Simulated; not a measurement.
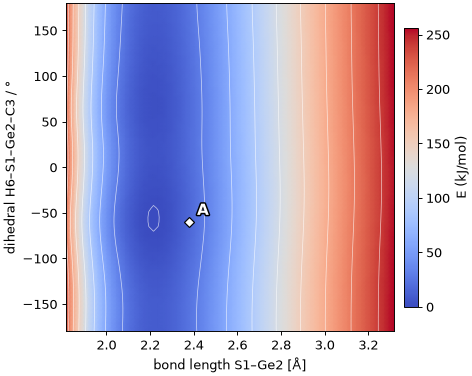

CH4Cl2GeS, SMILES [SH][GeH2][CH](Cl)Cl. 
- First axis: bond length S1–Ge2. Second axis: dihedral H6–S1–Ge2–C3.
- Nothing is relaxed (all other coordinates rigid).
- The grid has 9 × 9 points.
- Points are written as (first, second).
- All energies are given in kJ/mol relative to the lowest grid point.
- The reference is spin-restricted, which grows unreliable where a bond is stretched far.
- All numbers below come from RKS PBE0-D4/def2-SVP.

Drawn: a smooth colour map with a few white contour lines, the point A. Between grid points the surface is interpolated.

Which way does the force act at A, and how strong is it?

A, at (2.377 Å, −60°), is not a stationary point. The computed force is 173 kJ/mol for each Å towards smaller values of bond length S1–Ge2 and 0.048 kJ/mol for each degree towards larger values of dihedral H6–S1–Ge2–C3.

The run behind this (9 atoms in its input) took 9.2 min of wall time on one thread of Intel Xeon Platinum 8488C (Sapphire Rapids). The host was shared with other jobs. The program was a development build.
